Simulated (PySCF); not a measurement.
# C₆H₁₄S: runs on many settings

Aim: see how C₆H₁₄S (`CC[C@H](S)C(C)C`) answers to the choice of functional, basis, grid and SCF options, and what happens with inputs that are wrong on purpose.

The runs use PySCF 2.14.0, with density-fitted response routines of our own; the level of theory stands in each step. All values are computed, except where a source is named. Atoms are numbered from 0 throughout.

**1. The molecule as given**

21 atoms, charge 0, multiplicity 1; geometry from: GFN2-xTB.

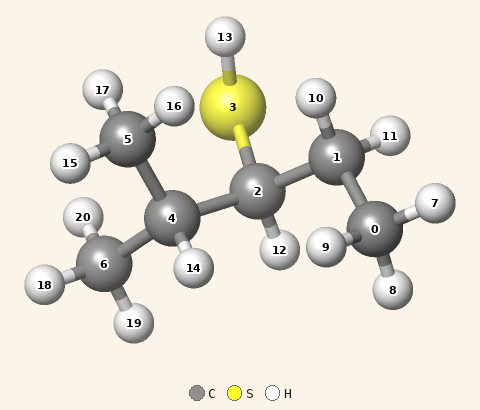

The starting geometry (carbon grey, sulfur yellow, hydrogen white), atoms numbered; sticks join atoms by distance.

**2. TDDFT and polarisability: OPBE/def2-SVPD**

Job settings and geometry (Å):

```
{"job": {"kind": "uv", "xc": "OPBE", "basis": "def2-SVPD", "nstates": 25, "ntriplets": 0, "tda": true, "scf": {"damp": 0.1}, "grid": 3}, "charge": 0, "multiplicity": 1}
C      2.470711    -0.082759     0.208215
C      1.340303     0.880489     0.553341
C      0.138210     0.760406    -0.380781
S     -0.992699     2.178677    -0.078463
C     -0.600928    -0.585043    -0.344956
C     -1.263207    -0.877511     0.999206
C     -1.639085    -0.645555    -1.463890
H      3.334855     0.125467     0.834664
H      2.765359     0.031871    -0.832578
H      2.175480    -1.115659     0.373486
H      1.024572     0.719716     1.586671
H      1.717366     1.903812     0.482714
H      0.472325     0.936649    -1.408149
H     -1.099963     2.002246     1.236472
H      0.150393    -1.359469    -0.536559
H     -1.716484    -1.865787     0.977490
H     -0.541876    -0.857165     1.812877
H     -2.048391    -0.152949     1.204057
H     -2.144246    -1.608328    -1.458291
H     -1.167869    -0.508291    -2.434972
H     -2.383746     0.136127    -1.331026
```

Level: TDA OPBE/def2-SVPD, vertical, gas phase, core orbitals frozen in the response.

The run is started by

```sh
$ OMP_NUM_THREADS=1 python probes_run.py task.json out
```

This one command runs all jobs of the session in turn.

Standard output:

```text
damping 0.10 in the first 6 cycles
final grid: 240904 points
cycle   1  E = -634.7786315754  dE =  2.015e-01  |g| = 5.548e-01  |ddm| = 7.679e+00
cycle   2  E = -634.7385040654  dE =  4.013e-02  |g| = 6.901e-01  |ddm| = 2.242e+00
cycle   3  E = -634.6483618321  dE =  9.014e-02  |g| = 9.083e-01  |ddm| = 3.042e+00
cycle   4  E = -634.3893344236  dE =  2.590e-01  |g| = 1.296e+00  |ddm| = 4.434e+00
cycle   5  E = -633.7968262361  dE =  5.925e-01  |g| = 1.980e+00  |ddm| = 8.647e+00
cycle   6  E = -622.3063289245  dE =  1.149e+01  |g| = 5.730e+00  |ddm| = 7.024e+01
cycle   7  E = -585.9179330257  dE =  3.639e+01  |g| = 1.129e+01  |ddm| = 9.396e+01
cycle   8  E = -630.4629556200  dE = -4.455e+01  |g| = 3.803e+00  |ddm| = 6.663e+01
cycle   9  E = -634.0948233038  dE = -3.632e+00  |g| = 1.664e+00  |ddm| = 3.560e+01
cycle  10  E = -634.7170340109  dE = -6.222e-01  |g| = 7.659e-01  |ddm| = 5.300e+00
cycle  11  E = -634.8546901488  dE = -1.377e-01  |g| = 2.660e-01  |ddm| = 2.139e+00
cycle  12  E = -634.8724059753  dE = -1.772e-02  |g| = 6.201e-02  |ddm| = 7.953e-01
cycle  13  E = -634.8733012446  dE = -8.953e-04  |g| = 2.120e-02  |ddm| = 2.454e-01
cycle  14  E = -634.8734232352  dE = -1.220e-04  |g| = 4.927e-03  |ddm| = 8.248e-02
cycle  15  E = -634.8734296769  dE = -6.442e-06  |g| = 1.680e-03  |ddm| = 1.581e-02
cycle  16  E = -634.8734303999  dE = -7.230e-07  |g| = 5.460e-04  |ddm| = 5.377e-03
cycle  17  E = -634.8734304759  dE = -7.601e-08  |g| = 1.281e-04  |ddm| = 1.445e-03
cycle  18  E = -634.8734304805  dE = -4.582e-09  |g| = 4.918e-05  |ddm| = 4.989e-04
cycle  19  E = -634.8734304811  dE = -6.416e-10  |g| = 1.408e-05  |ddm| = 1.645e-04
converged SCF energy = -634.8734304811

Static polarisability (au): isotropic 95.223, principal 85.693 97.990 101.984

Singlet excitations
state   eV       nm        f      main configurations
  1   5.4090    229.2   0.01534   H->L 0.96
  2   5.6108    221.0   0.02163   H->L+1 0.96
  3   5.7792    214.5   0.00475   H->L+2 0.97
  4   6.0548    204.8   0.00800   H->L+3 0.99
  5   6.3184    196.2   0.01202   H->L+4 0.98
  6   6.8474    181.1   0.00526   H->L+7 0.41, H->L+5 0.38, H->L+6 0.20
  7   6.8986    179.7   0.02283   H->L+7 0.56, H->L+5 0.37
  8   6.9613    178.1   0.01510   H->L+6 0.71, H->L+5 0.20
  9   7.2135    171.9   0.00195   H->L+8 0.92
 10   7.3043    169.7   0.00236   H-1->L 0.62, H-1->L+1 0.24
 11   7.3436    168.8   0.00712   H->L+9 0.87
 12   7.4790    165.8   0.04386   H-1->L+1 0.61, H-1->L+2 0.23, H-1->L 0.12
 13   7.6460    162.2   0.00726   H-2->L 0.82, H-1->L+2 0.13
 14   7.7267    160.5   0.03060   H-1->L+2 0.41, H-3->L 0.20, H-2->L 0.14
 15   7.7551    159.9   0.03367   H->L+10 0.72, H->L+11 0.08
 16   7.7840    159.3   0.00215   H-2->L+1 0.88
 17   7.8081    158.8   0.01333   H-3->L 0.66, H-1->L+2 0.08
 18   7.9057    156.8   0.00982   H->L+11 0.62, H-1->L+3 0.21
 19   7.9182    156.6   0.02497   H-1->L+3 0.72, H-3->L+1 0.13, H->L+11 0.12
 20   7.9545    155.9   0.01060   H-3->L+1 0.60, H-2->L+2 0.12, H->L+11 0.11
 21   8.0037    154.9   0.01886   H-2->L+2 0.77, H-4->L 0.11
 22   8.0348    154.3   0.02509   H->L+12 0.86
 23   8.1096    152.9   0.00259   H->L+13 0.82, H-4->L 0.12
 24   8.1303    152.5   0.02296   H-4->L 0.44, H-3->L+2 0.30
 25   8.1465    152.2   0.04352   H-1->L+4 0.87
```

It took 95 s on 1 thread of Arm Neoverse V2, shared host; peak memory 0.73 GiB.

Frontier orbitals and where they lie:

| orbital | eV | atoms |
| --- | --- | --- |
| HOMO−3 | -7.88 | C5 14 %, C2 13 %, C4 13 % |
| HOMO−2 | -7.74 | C6 16 %, C1 15 %, C4 14 % |
| HOMO−1 | -7.33 | S3 34 %, C4 14 %, C2 12 % |
| HOMO | -5.48 | S3 73 %, C2 7 %, H13 6 % |
| LUMO | -0.15 | S3 38 %, H13 9 %, C2 8 % |
| LUMO+1 | 0.01 | S3 52 %, H13 10 %, C2 10 % |
| LUMO+2 | 0.23 | S3 22 %, C0 14 %, H13 10 % |

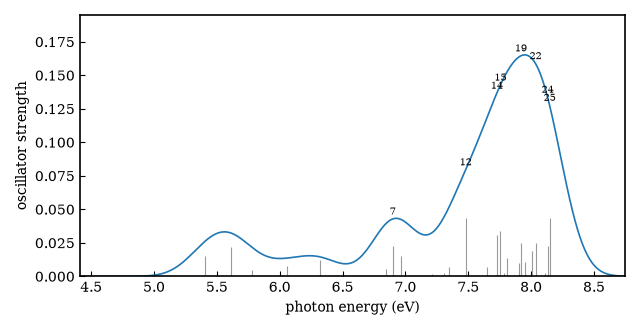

Absorption spectrum from the 25 singlet states computed; above the last one it falls off for lack of states. Lines are broadened to a width of 0.40 eV (Gaussian).

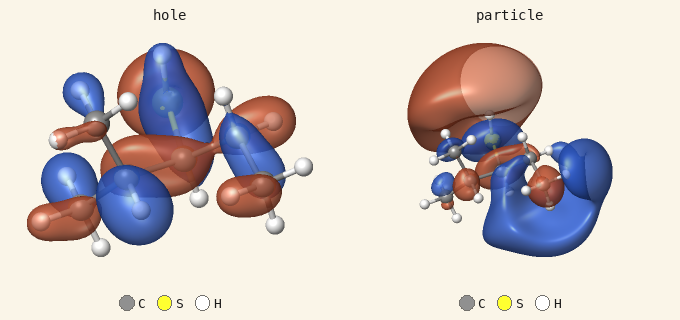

Leading natural transition orbitals of singlet state 12: the electron leaves the hole (left) for the particle orbital (right).

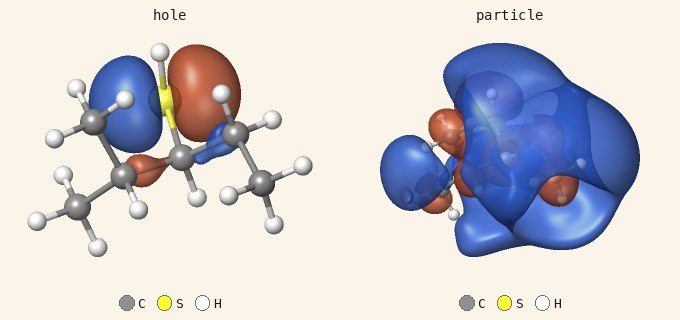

Leading natural transition orbitals of singlet state 1: the electron leaves the hole (left) for the particle orbital (right).

Ground-state properties from the same run:

| property | computed |
| --- | --- |
| dipole moment (D) | 1.88 |
| polarisability (Å³) | 14.11 |
| HOMO–LUMO gap (eV) | 5.33 |
| −ε(HOMO) (eV) | 5.48 |

The fields below are evaluated on a grid from the run's orbitals.

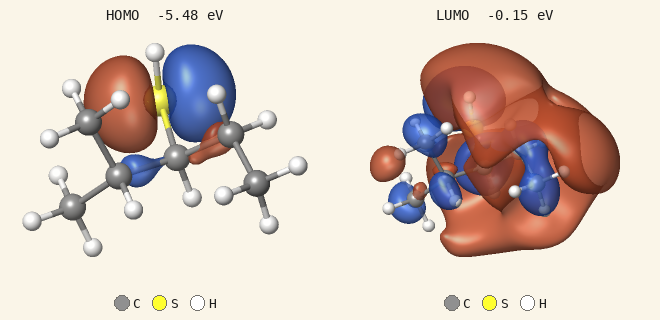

OPBE/def2-SVPD orbitals near the gap, drawn at the value that encloses 70 % of each; the two colours are the two signs.

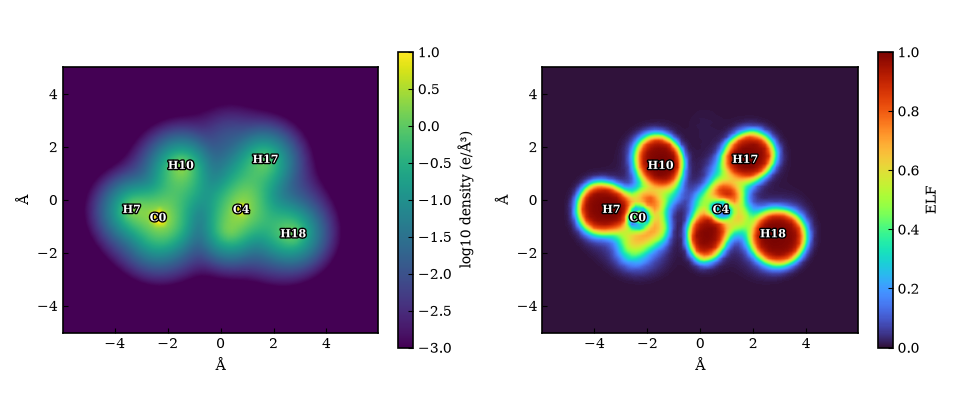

Density (left) and ELF (right) in a plane through or near 6 of the atoms.

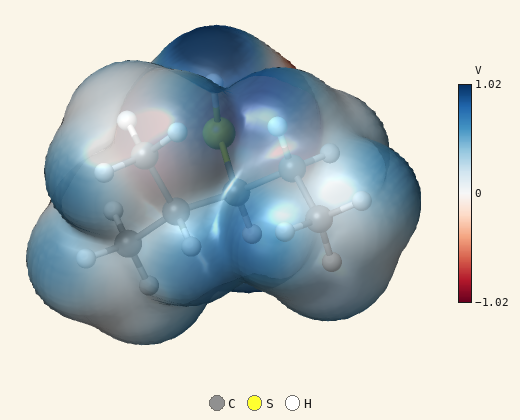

The potential that a unit positive charge feels on the 0.002 e/bohr³ surface, from -1.02 V near S3 to 0.98 V near H13.

**3. NMR shieldings: BLYP/pcSseg-1 in acetonitrile**

Settings changed since step 2:

```diff
@@ -1,2 +1,2 @@
-{"job": {"kind": "uv", "xc": "OPBE", "basis": "def2-SVPD", "nstates": 25, "ntriplets": 0, "tda": true, "scf": {"damp": 0.1}, "grid": 3}, "charge": 0, "multiplicity": 1}
+{"job": {"kind": "nmr", "xc": "BLYP", "basis": "pcSseg-1", "solvent": "acetonitrile", "pop": true, "scf": {"guess": "atom"}}, "charge": 0, "multiplicity": 1}
 C      2.470711    -0.082759     0.208215
```

Method: GIAO BLYP/pcSseg-1 NMR shielding, non-relativistic, IEF-PCM acetonitrile.

Standard output:

```text
final grid: 154208 points
cycle   1  E = -634.1904442491  dE =  1.871e+00  |g| = 1.819e+00  |ddm| = 4.303e+00
cycle   2  E = -632.4042129338  dE =  1.786e+00  |g| = 2.987e+00  |ddm| = 5.356e+00
cycle   3  E = -635.0243031049  dE = -2.620e+00  |g| = 3.681e-01  |ddm| = 4.562e+00
cycle   4  E = -635.0414959264  dE = -1.719e-02  |g| = 2.700e-01  |ddm| = 6.981e-01
cycle   5  E = -635.0590091063  dE = -1.751e-02  |g| = 4.013e-02  |ddm| = 2.403e-01
cycle   6  E = -635.0593516829  dE = -3.426e-04  |g| = 1.484e-02  |ddm| = 4.968e-02
cycle   7  E = -635.0594013704  dE = -4.969e-05  |g| = 3.564e-03  |ddm| = 1.528e-02
cycle   8  E = -635.0594044042  dE = -3.034e-06  |g| = 8.597e-04  |ddm| = 4.267e-03
cycle   9  E = -635.0594045671  dE = -1.628e-07  |g| = 2.014e-04  |ddm| = 1.118e-03
cycle  10  E = -635.0594045764  dE = -9.271e-09  |g| = 6.803e-05  |ddm| = 3.125e-04
cycle  11  E = -635.0594045774  dE = -1.035e-09  |g| = 2.533e-05  |ddm| = 9.018e-05
cycle  12  E = -635.0594045776  dE = -1.601e-10  |g| = 2.670e-06  |ddm| = 2.544e-05
converged SCF energy = -635.0594045776

GIAO shielding tensors (ppm)
atom      isotropic    diamagn.    paramagn.     s11        s22        s33       span
  0 C      162.505     246.260     -83.756    147.632    160.609    179.273     31.641
  1 C      137.812     247.138    -109.326    112.257    134.709    166.471     54.214
  2 C      115.932     250.048    -134.116     93.345    120.921    133.530     40.186
  3 S      552.095    1058.401    -506.305    388.358    510.860    757.069    368.711
  4 C      144.328     246.030    -101.701    134.972    148.108    149.905     14.934
  5 C      163.739     247.996     -84.257    154.123    155.239    181.854     27.731
  6 C      152.916     246.310     -93.395    130.592    147.316    180.838     50.246
  7 H       30.609      27.995       2.614     26.128     27.804     37.895     11.766
  8 H       30.956      30.542       0.414     26.978     29.092     36.799      9.821
  9 H       30.528      31.906      -1.378     25.610     30.727     35.247      9.637
 10 H       29.956      33.023      -3.067     26.800     30.618     32.450      5.651
 11 H       29.615      31.162      -1.547     23.392     31.433     34.020     10.629
 12 H       29.186      34.331      -5.146     26.717     27.489     33.352      6.635
 13 H       30.297      32.266      -1.969     23.979     28.746     38.166     14.186
 14 H       29.595      34.417      -4.822     25.053     29.348     34.384      9.331
 15 H       31.087      30.697       0.390     26.840     28.548     37.873     11.033
 16 H       30.801      32.677      -1.876     25.570     29.933     36.901     11.331
 17 H       30.877      32.380      -1.503     26.454     31.437     34.740      8.286
 18 H       30.813      29.862       0.951     26.386     28.513     37.541     11.155
 19 H       30.965      30.944       0.021     26.681     28.277     37.936     11.254
 20 H       30.064      31.210      -1.146     25.565     31.181     33.447      7.882
```

Run time: 25 s. Hardware: 1 thread of Arm Neoverse V2, shared host; peak memory 1 GiB.

The references, computed at this level on geometries of the same kind, shield at (ppm): 1H TMS 31.78, 13C TMS 178.9. Their shielding less the atom's gives the shift. The references are single molecules in the same continuum. Atoms listed in one row are averaged.

| atoms | environment | σ (ppm) | δ (ppm) |
| --- | --- | --- | --- |
| C2 | sp3 CH bonded to S | 115.9 | 63.0 |
| C1 | sp3 CH2 | 137.8 | 41.1 |
| C4 | sp3 CH | 144.3 | 34.6 |
| C6 | methyl carbon | 152.9 | 26.0 |
| C0 | methyl carbon | 162.5 | 16.4 |
| C5 | methyl carbon | 163.7 | 15.2 |
| H12 | hydrogen on an sp3 CH bonded to S | 29.19 | 2.60 |
| H14 | hydrogen on an sp3 CH | 29.59 | 2.19 |
| H11 | hydrogen on an sp3 CH2 | 29.61 | 2.17 |
| H10 | hydrogen on an sp3 CH2 | 29.96 | 1.83 |
| H13 | hydrogen on a thiol sulfur | 30.30 | 1.49 |
| H18, H19, H20 | hydrogen on a methyl carbon | 30.61 | 1.17 |
| H7, H8, H9 | hydrogen on a methyl carbon | 30.70 | 1.09 |
| H15, H16, H17 | hydrogen on a methyl carbon | 30.92 | 0.86 |
| S3 | thiol sulfur | 552 | – |

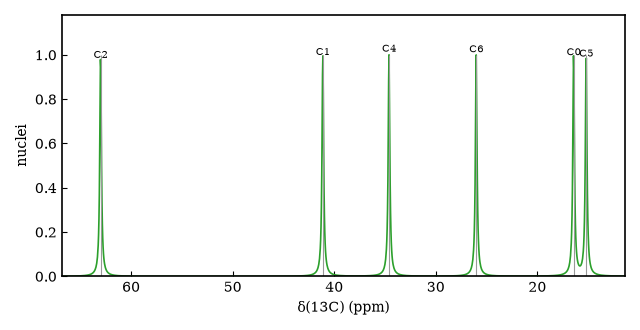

13C lines at the computed shifts, without couplings. Lines are broadened to a width of 0.19 ppm (Lorentzian).

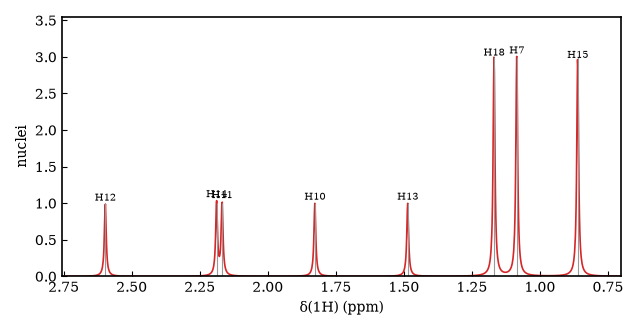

1H lines at the computed shifts, without couplings. Lines are broadened to a width of 0.01 ppm (Lorentzian).

The run also stored atomic charges by several schemes (e):

| atoms | Mulliken | IAO | Hirshfeld | ESP fit |
| --- | --- | --- | --- | --- |
| C0 | -0.15 | -0.40 | -0.09 | -0.14 |
| C1 | -0.10 | -0.24 | -0.05 | 0.09 |
| C2 | -0.31 | -0.16 | 0.00 | -0.16 |
| S3 | -0.13 | -0.12 | -0.07 | -0.40 |
| C4 | -0.25 | -0.09 | -0.01 | 0.35 |
| C5 | -0.11 | -0.40 | -0.10 | -0.38 |
| C6 | -0.08 | -0.40 | -0.10 | -0.28 |

ESP fit charges:

C0 -0.14; C1 0.09; C2 -0.16; S3 -0.40; C4 0.35; C5 -0.38; C6 -0.28; H7 0.05; H8 0.02; H9 0.03; H10 0.01; H11 -0.02; H12 0.18; H13 0.22; H14 -0.03; H15 0.09; H16 0.10; H17 0.08; H18 0.06; H19 0.05; H20 0.06

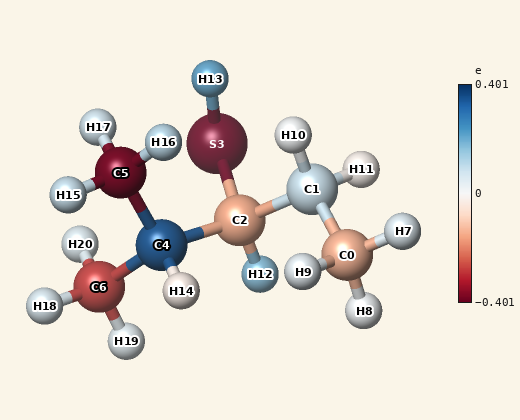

ESP fit charges, as colours on the atoms.

Mayer bond orders: C0–C1 1.08, C1–C2 1.03, C2–S3 1.01, C2–C4 0.99, C4–C5 1.05, C4–C6 1.06.

[end of part 1 of 2]
